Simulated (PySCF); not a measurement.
# C3H6Si (SMILES C=C[C][SiH3]) at UB3LYP/6-31+G(d) (spherical functions)

Aim: the vertical ionisation energy of C3H6Si at UB3LYP/6-31+G* (spherical functions), from 2 runs. Input form: a Python script.

Program for the calculation: PySCF 2.14.0.

### 1 Starting point

The species is C3H6Si (10 atoms), meant as a triplet with charge 0. As SMILES, `C=C[C][SiH3]`. The coordinates come from a GFN2-xTB relaxation.

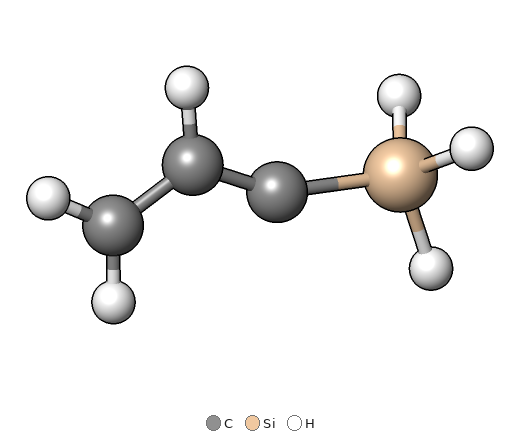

Viewed from a chosen angle; carbon grey, silicon light orange, hydrogen white.

### 2 The energy at UB3LYP/6-31+G(d) (spherical functions)

run.py reads:

```python
from pyscf import gto, dft

molecule = gto.M(
    atom='''
C      0.252826     4.216584    -0.060377
C      0.824601     1.792897    -0.781288
C     -0.194245    -0.335861     0.195133
Si    -0.678261    -3.722968     0.533394
H     -1.113805     4.572041     1.401685
H      1.146440     5.820016    -0.929915
H      2.232957     1.579528    -2.281580
H     -1.490370    -4.836830    -1.878255
H     -2.649755    -4.134588     2.436556
H      1.669592    -4.950780     1.364647
''',
    spin=2,
    unit='bohr',
    max_memory=1860,
    basis='6-31+g*',
    verbose=4,
    charge=0,
)

ks = dft.UKS(molecule, xc='b3lyp')
ks.grids.level = 4
ks.conv_tol = 1e-10
ks.kernel()
if not ks.converged:
    ks = ks.newton().run(ks.mo_coeff, ks.mo_occ)

e_tot = ks.e_tot
print('E = %.10f Eh' % e_tot)
```

The run is started by

```sh
OMP_NUM_THREADS=1 python run.py
```

What it wrote:

```text
PySCF version 2.14.0

[... 59 lines left out ...]
WARN: HOMO -0.200497779476942 >= LUMO -0.201972712155405
[... 50 lines left out ...]
converged SCF energy = -407.291718523681  <S^2> = 2.0357948  2S+1 = 3.023769
E = -407.2917185237 Eh
```

Run time: 30 s. Hardware: 1 thread of Arm Neoverse V1, shared host; peak memory 0.46 GiB.

### 3 The doublet cation

input.py reads:

```python
from pyscf import gto, dft

system = gto.M(
    atom='''
C      0.133790     2.231320    -0.031950
C      0.436360     0.948760    -0.413440
C     -0.102790    -0.177730     0.103260
Si    -0.358920    -1.970110     0.282260
H     -0.589400     2.419420     0.741740
H      0.606670     3.079820    -0.492090
H      1.181630     0.835850    -1.207360
H     -0.788670    -2.559540    -0.993930
H     -1.402190    -2.187930     1.289370
H      0.883510    -2.619840     0.722140
''',
    verbose=3,
    charge=1,
    spin=1,
    basis='6-31+g*',
    max_memory=1860,
)

calc0 = dft.UKS(system)
calc0.xc = 'b3lyp'
calc0.grids.level = 4
calc0.conv_tol = 1e-10
calc0.kernel()
if not calc0.converged:
    calc0 = calc0.newton().run(calc0.mo_coeff, calc0.mo_occ)

etot = calc0.e_tot
print('E = %.10f Eh' % etot)
```

The run is started by

```sh
OMP_NUM_THREADS=1 python input.py
```

What it wrote:

```text
converged SCF energy = -406.978780801857  <S^2> = 0.77289325  2S+1 = 2.0227637
E = -406.9787808019 Eh
```

Run time: 54 s. Hardware: 1 thread of Arm Neoverse V1, shared host; peak memory 0.46 GiB.

### 4 What came out

Level: UB3LYP/6-31+G* (spherical functions).

```
                                          quantity          value
                      triplet C3H6Si: total energy  -407.29172 Eh
                     triplet C3H6Si: dipole moment         0.68 D
triplet C3H6Si: HOMO energy (highest over α and β)       -5.81 eV
 triplet C3H6Si: LUMO energy (lowest over α and β)       -2.54 eV
                              triplet C3H6Si: ⟨S²⟩          2.036
                      doublet cation: total energy  -406.97878 Eh
doublet cation: HOMO energy (highest over α and β)      -12.08 eV
 doublet cation: LUMO energy (lowest over α and β)      -10.65 eV
                              doublet cation: ⟨S²⟩          0.773
vertical ionisation energy (to the doublet cation)       8.515 eV
```

What this shows: Removing an electron at fixed nuclei costs 8.52 eV (196 kcal/mol).
